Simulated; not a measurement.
# Geometry relaxation, with input and output: BH3Cl

System: BH3Cl, multiplicity 2.
Method: UKS PBE0/def2-SVP.

The input holds or restrains some coordinates. It belongs to a series of runs on one base structure; here: pulled along the bonds that form and break, towards end B.

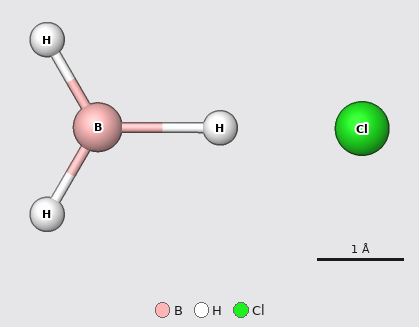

**Figure 1.** The structure as given in the input (ball-and-stick view, seen on its broad side). Bond lengths as drawn: B–H 1.19 to 1.44 Å.

**Input**
```yaml
crystal:
  periodic: [false, false, false]
  atoms:
    - { symbol: B, position_ang: [0.0, 0.0, 0.0] }
    - { symbol: H, position_ang: [0.0, 0.0, 1.44] }
    - { symbol: H, position_ang: [1.0305, 0.0, -0.595] }
    - { symbol: H, position_ang: [-1.0305, 0.0, -0.595] }
    - { symbol: Cl, position_ang: [0.0, 0.0, 3.11] }
magnetization:
  spin_polarized: true
  initial_magnetization: 1
basis:
  gaussian: { orbitals: def2-SVP }
hamiltonian:
  xc: pbe0
relax:
  f_tol: 0.15
  max_steps: 25
  restrain:
    - { distance: [1, 4], at: 1.37, k: 30.0 }
    - { distance: [0, 1], at: 2.39, k: 30.0 }
output:
  orbitals: {}
```

Hardware: 1 thread of Intel Xeon @ 2.50GHz (Skylake/Cascade Lake), 12 GiB of memory available, shared host.

Launch command:
```bash
dft run input.yaml --threads 1 --pin off --max-ram 2048MiB --backend cpu --events-out ev --progress --plain --runs-dir out
```

**Log**
```
The last accepted step is kept in [file] (removed where the run ends without a failure and the disk answers)
Engine: dft, x86_64-unknown-linux-gnu
Functional definition: PBE0
  parameter a = 0.25
  parameter kappa = 0.804
  parameter beta = 0.06672455060314922
  exchange = (1 - a)*pbe_x(kappa = kappa, mu = beta*pi^2/3) + a*exact_x
  correlation = pbe_c(beta = beta)
498 factors; integrals over basis functions are off by at most 3.8e-4 eV
mean field evaluation 1: about -13234.6798 eV, gradient 6.2e0 eV
mean field evaluation 2: about -13234.9136 eV, gradient 3.1e0 eV
mean field evaluation 4: about -13234.9649 eV, gradient 3.9e-1 eV
mean field evaluation 8: about -13234.9772 eV, gradient 6.1e-3 eV
mean field evaluation 16: about -13233.9406 eV, gradient 5.9e0 eV
mean field -13234.97718087 eV, -486.3764404072 hartree, gradient 1.2e-5 eV, S^2 0.756859; 1 other end points of the search recorded, 0 dependent functions left out
the calculation of the forces begins
reference -13234.97720140 eV, -486.3764411616 hartree; 13, 12 occupied and 34, 35 virtual orbitals, 498 factors
relax step   1: F+E_penalty+E_count = -13234.97718087 eV  Δ(F+E_penalty+E_count) = +0.000e0 eV  max|allowed force component| = 9.444e-1 eV/Å  E_restraint = 14.88750000 eV  max|allowed force component, restraints' pulls added| = 3.672e1 eV/Å  Δτ_max = 0.0000 Å  (34 SCF iters, accepted)
  distance H 1 - Cl 4 = 1.6700 Å
  distance B 0 - H 1 = 1.4400 Å
these checks for a lower state are left out or cut short: starts, cluster_reference, orbital_swaps, neighbouring_geometries, increment
498 factors; integrals over basis functions are off by at most 8.0e-4 eV
mean field -13234.82961611 eV, -486.3710175023 hartree, gradient 1.4e-5 eV, S^2 0.754980; 0 other end points of the search recorded, 0 dependent functions left out
the calculation of the forces begins
reference -13234.82963719 eV, -486.3710182770 hartree; 13, 12 occupied and 34, 35 virtual orbitals, 498 factors
relax step   2: F+E_penalty+E_count = -13234.82961611 eV  Δ(F+E_penalty+E_count) = +1.476e-1 eV  max|allowed force component| = 1.587e0 eV/Å  E_restraint = 5.66297429 eV  max|allowed force component, restraints' pulls added| = 2.166e1 eV/Å  Δτ_max = 0.1948 Å  (37 SCF iters, accepted)
  distance H 1 - Cl 4 = 1.4602 Å
  distance B 0 - H 1 = 1.7822 Å
these checks for a lower state are left out or cut short: starts, cluster_reference, orbital_swaps, neighbouring_geometries, increment
500 factors; integrals over basis functions are off by at most 5.7e-4 eV
mean field evaluation 32: about -13234.7780 eV, gradient 6.7e-3 eV
mean field -13234.77801366 eV, -486.3691211471 hartree, gradient 1.5e-5 eV, S^2 0.752633; 0 other end points of the search recorded, 0 dependent functions left out
the calculation of the forces begins
reference -13234.77803495 eV, -486.3691219295 hartree; 13, 12 occupied and 34, 35 virtual orbitals, 500 factors
relax step   3: F+E_penalty+E_count = -13234.77801366 eV  Δ(F+E_penalty+E_count) = +5.160e-2 eV  max|allowed force component| = 1.494e0 eV/Å  E_restraint = 1.03017636 eV  max|allowed force component, restraints' pulls added| = 5.945e0 eV/Å  Δτ_max = 0.1971 Å  (31 SCF iters, accepted)
  distance H 1 - Cl 4 = 1.2852 Å
  distance B 0 - H 1 = 2.1420 Å
these checks for a lower state are left out or cut short: starts, cluster_reference, orbital_swaps, neighbouring_geometries, increment
498 factors; integrals over basis functions are off by at most 1.3e-3 eV
mean field -13234.79971868 eV, -486.3699187920 hartree, gradient 1.5e-5 eV, S^2 0.752484; 0 other end points of the search recorded, 0 dependent functions left out
the calculation of the forces begins
reference -13234.79974004 eV, -486.3699195769 hartree; 13, 12 occupied and 34, 35 virtual orbitals, 498 factors
relax step   4: F+E_penalty+E_count = -13234.79971868 eV  Δ(F+E_penalty+E_count) = -2.171e-2 eV  max|allowed force component| = 9.871e-1 eV/Å  E_restraint = 0.01406488 eV  max|allowed force component, restraints' pulls added| = 6.510e-1 eV/Å  Δτ_max = 0.1955 Å  (32 SCF iters, accepted)
  distance H 1 - Cl 4 = 1.3422 Å
  distance B 0 - H 1 = 2.3773 Å
these checks for a lower state are left out or cut short: starts, cluster_reference, orbital_swaps, neighbouring_geometries, increment
498 factors; integrals over basis functions are off by at most 1.3e-3 eV
mean field -13234.86835997 eV, -486.3724413129 hartree, gradient 2.5e-5 eV, S^2 0.751802; 0 other end points of the search recorded, 0 dependent functions left out
the calculation of the forces begins
reference -13234.86838160 eV, -486.3724421077 hartree; 13, 12 occupied and 34, 35 virtual orbitals, 498 factors
relax step   5: F+E_penalty+E_count = -13234.86835997 eV  Δ(F+E_penalty+E_count) = -6.864e-2 eV  max|allowed force component| = 9.844e-1 eV/Å  E_restraint = 0.01489068 eV  max|allowed force component, restraints' pulls added| = 1.544e-1 eV/Å  Δτ_max = 0.0918 Å  (30 SCF iters, accepted)
  distance H 1 - Cl 4 = 1.3396 Å
  distance B 0 - H 1 = 2.3816 Å
these checks for a lower state are left out or cut short: starts, cluster_reference, orbital_swaps, neighbouring_geometries, increment
498 factors; integrals over basis functions are off by at most 1.3e-3 eV
mean field -13234.87129836 eV, -486.3725492966 hartree, gradient 2.0e-5 eV, S^2 0.751745; 0 other end points of the search recorded, 0 dependent functions left out
the calculation of the forces begins
reference -13234.87132008 eV, -486.3725500951 hartree; 13, 12 occupied and 34, 35 virtual orbitals, 498 factors
relax step   6: F+E_penalty+E_count = -13234.87129836 eV  Δ(F+E_penalty+E_count) = -2.938e-3 eV  max|allowed force component| = 9.553e-1 eV/Å  E_restraint = 0.01583729 eV  max|allowed force component, restraints' pulls added| = 2.167e-2 eV/Å  Δτ_max = 0.0132 Å  (26 SCF iters, accepted)
  distance H 1 - Cl 4 = 1.3380 Å
  distance B 0 - H 1 = 2.3844 Å
498 factors; integrals over basis functions are off by at most 1.3e-3 eV
mean field evaluation 64: about -13234.8574 eV, gradient 7.4e-1 eV
```

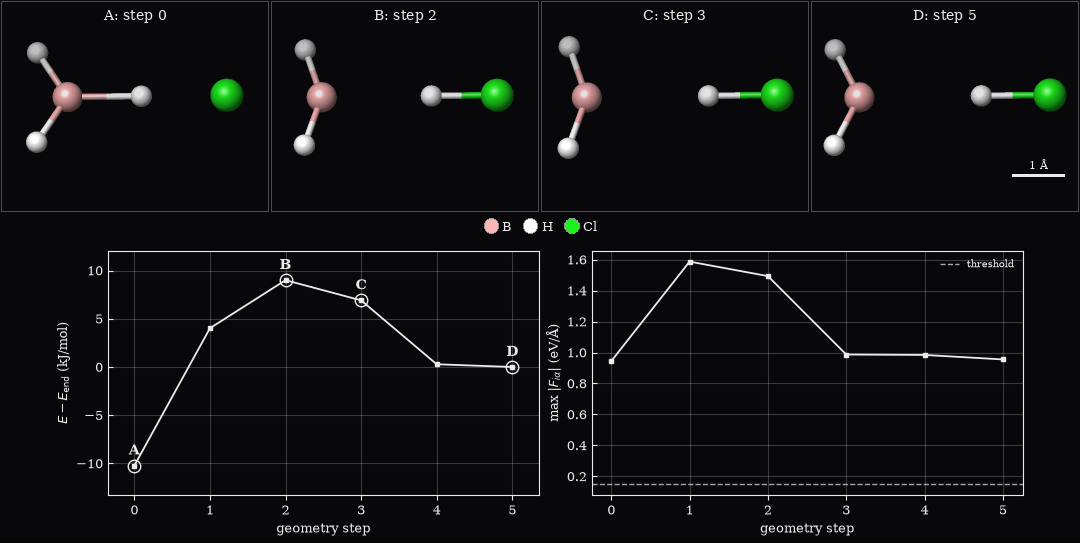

**Figure 2.** Frames of the restrained relaxation (ball-and-stick view, seen at a tilt) above the curves, on which the letters mark them (the first geometry is step 0 here and step 1 in the log).

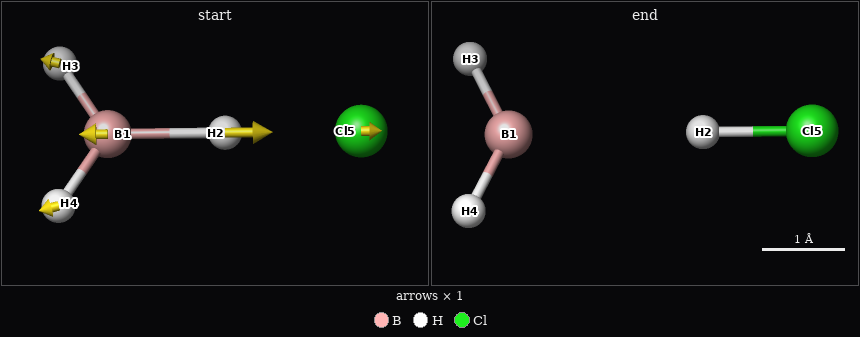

**Figure 3.** Before (left) and after (right) the restrained relaxation, at one scale (ball-and-stick view, seen at a tilt). The yellow arrows give the displacements, at true length. H2 moves most after the best rigid fit: 0.59 Å. Largest moves by element: H 0.59 Å, B 0.36 Å, Cl 0.26 Å. Among the contacts that change: B1–H2 1.440 → 2.384 Å, H2–Cl5 1.670 → 1.338 Å, B1–H3 1.190 → 1.202 Å. Among the angles that change: H3–B1–H4 120.0° → 132.8°. After 5 geometry steps the energy has risen by 10.2 kJ/mol. Largest force component: 0.94 eV/Å at the start, 0.96 eV/Å at the end. (Atoms are counted from 1 in the order of the input.)

```
mean field -13234.87129836 eV, -486.3725492966 hartree, gradient 2.0e-5 eV, S^2 0.751745; 2 other end points of the search recorded, 0 dependent functions left out
the calculation of the forces begins
reference -13234.87132008 eV, -486.3725500951 hartree; 13, 12 occupied and 34, 35 virtual orbitals, 498 factors
Total energy: -13234.87132008 eV, -486.3725500951 hartree
Atom 0 at    -0.000000    -0.000000    -0.356774 Å, force    -0.000000     0.000000     0.176146 eV/Å
Atom 1 at     0.000000    -0.000000     2.027667 Å, force    -0.000000     0.000000     0.788742 eV/Å
Atom 2 at     1.101590     0.000000    -0.838273 Å, force    -0.021670    -0.000000    -0.004791 eV/Å
Atom 3 at    -1.101590     0.000000    -0.838273 Å, force     0.021670    -0.000000    -0.004791 eV/Å
Atom 4 at     0.000000     0.000000     3.365653 Å, force     0.000000    -0.000000    -0.955306 eV/Å
Dipole moment:    -0.000000    -0.000000    -0.560085 e Å
```

**Trajectory as extended XYZ (Å, eV, eV/Å), 6 frames, from step=1 to step=6**
```
5
Properties=species:S:1:pos:R:3:forces:R:3 step=1 energy=-13234.97718
B     0.0000    0.0000    0.0000    0.0000   0.0000   0.9444
H     0.0000    0.0000    1.4400    0.0000   0.0000  -0.7792
H     1.0305    0.0000   -0.5950    0.5042   0.0000   0.1968
H    -1.0305    0.0000   -0.5950   -0.5042   0.0000   0.1968
Cl    0.0000    0.0000    3.1100    0.0000   0.0000  -0.5588
5
Properties=species:S:1:pos:R:3:forces:R:3 step=2 energy=-13234.82962
B     0.0000    0.0000   -0.1474    0.0000   0.0000   1.5872
H     0.0000    0.0000    1.6348    0.0000   0.0000   0.7237
H     1.0531    0.0000   -0.6113    1.2889   0.0000  -0.4915
H    -1.0531    0.0000   -0.6113   -1.2889   0.0000  -0.4915
Cl    0.0000    0.0000    3.0950    0.0000   0.0000  -1.3280
5
Properties=species:S:1:pos:R:3:forces:R:3 step=3 energy=-13234.77801
B     0.0000    0.0000   -0.3101    0.0000   0.0000   1.4937
H     0.0000    0.0000    1.8319    0.0000   0.0000  -1.0089
H     1.0971    0.0000   -0.6394    1.2926   0.0000  -0.7204
H    -1.0971    0.0000   -0.6394   -1.2926   0.0000  -0.7204
Cl    0.0000    0.0000    3.1171    0.0000   0.0000   0.9559
5
Properties=species:S:1:pos:R:3:forces:R:3 step=4 energy=-13234.79972
B     0.0000    0.0000   -0.4068    0.0000   0.0000   0.5200
H     0.0000    0.0000    1.9704    0.0000   0.0000   0.8050
H     1.1691    0.0000   -0.7581   -0.6510   0.0000  -0.1690
H    -1.1691    0.0000   -0.7581    0.6510   0.0000  -0.1690
Cl    0.0000    0.0000    3.3126    0.0000   0.0000  -0.9871
5
Properties=species:S:1:pos:R:3:forces:R:3 step=5 energy=-13234.86836
B     0.0000    0.0000   -0.3611    0.0000   0.0000   0.1775
H     0.0000    0.0000    2.0205    0.0000   0.0000   0.8142
H     1.1117    0.0000   -0.8298   -0.1474   0.0000  -0.0037
H    -1.1117    0.0000   -0.8298    0.1474   0.0000  -0.0037
Cl    0.0000    0.0000    3.3601    0.0000   0.0000  -0.9844
5
Properties=species:S:1:pos:R:3:forces:R:3 step=6 energy=-13234.87130
B     0.0000    0.0000   -0.3568    0.0000   0.0000   0.1761
H     0.0000    0.0000    2.0277    0.0000   0.0000   0.7887
H     1.1016    0.0000   -0.8383   -0.0217   0.0000  -0.0048
H    -1.1016    0.0000   -0.8383    0.0217   0.0000  -0.0048
Cl    0.0000    0.0000    3.3657    0.0000   0.0000  -0.9553
```

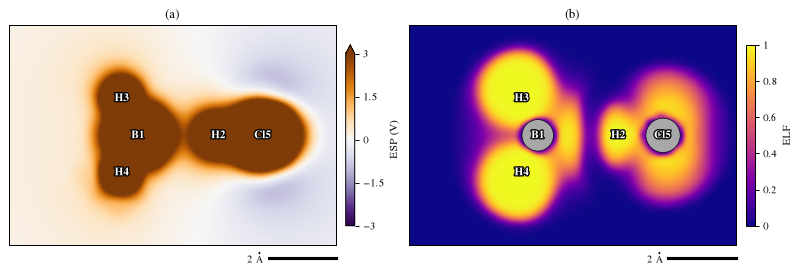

**Figure 4.** (a) molecular electrostatic potential; (b) ELF on the molecular plane. Grey discs, where drawn, cover atomic cores. The plane passes through B, H and Cl nuclei. Cl–H (1.34 Å): the ELF climbs to about 1 towards the hydrogen.

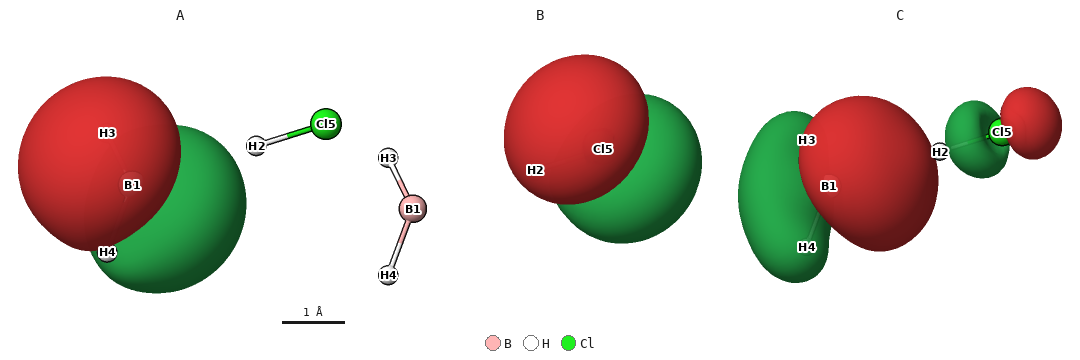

**Figure 5.** Three frontier orbitals at ±0.1 Å⁻³ᐟ² (green and red are the two phases). B is the HOMO−1 (α) (−8.57 eV). By Hirshfeld shares it lies mainly on Cl5 (95 %); it changes sign across the molecular plane (π type). C is the HOMO (α) (−6.86 eV). By Hirshfeld shares it lies mainly on B1 (70 %); it is symmetric in the molecular plane (σ or in-plane lone-pair type). A is the LUMO (α) (−2.89 eV). The HOMO–LUMO gap is 3.97 eV between the orbital energies.

**Key numbers**

```json
{"quantity": "outcome", "value": "converged under the restraints of the input"}
{"quantity": "total energy", "value": "−13234.8713 eV"}
{"quantity": "mean-field energy", "value": "−13234.8713 eV"}
{"quantity": "⟨S²⟩", "value": "0.752"}
{"quantity": "largest force (length of the vector) at the end, held atoms and coordinates included", "value": "0.955 eV/Å"}
{"quantity": "wall time", "value": "10 s"}
{"quantity": "peak memory", "value": "0.13 GiB"}
```
